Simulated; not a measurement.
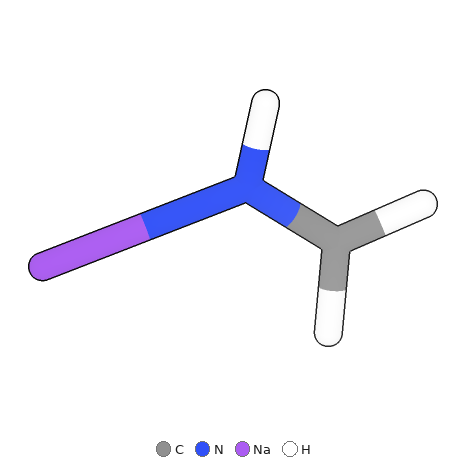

The species is neutral and a spin doublet. Computed geometry: PBE0-D4/def2-TZVP optimisation. No frequency run is at hand to confirm it as a minimum. Level of theory: UKS B3LYP-D4/def2-TZVPP.

Predict the main results.

The species is CH3NNa.
- ⟨S²⟩ of the determinant: 0.750

Time and hardware: the B3LYP-D4/def2-TZVPP run behind this (6 atoms in its input) took 5 s of wall time on 2 threads of Arm Neoverse V1. The host was shared with other jobs. The program was a development build.
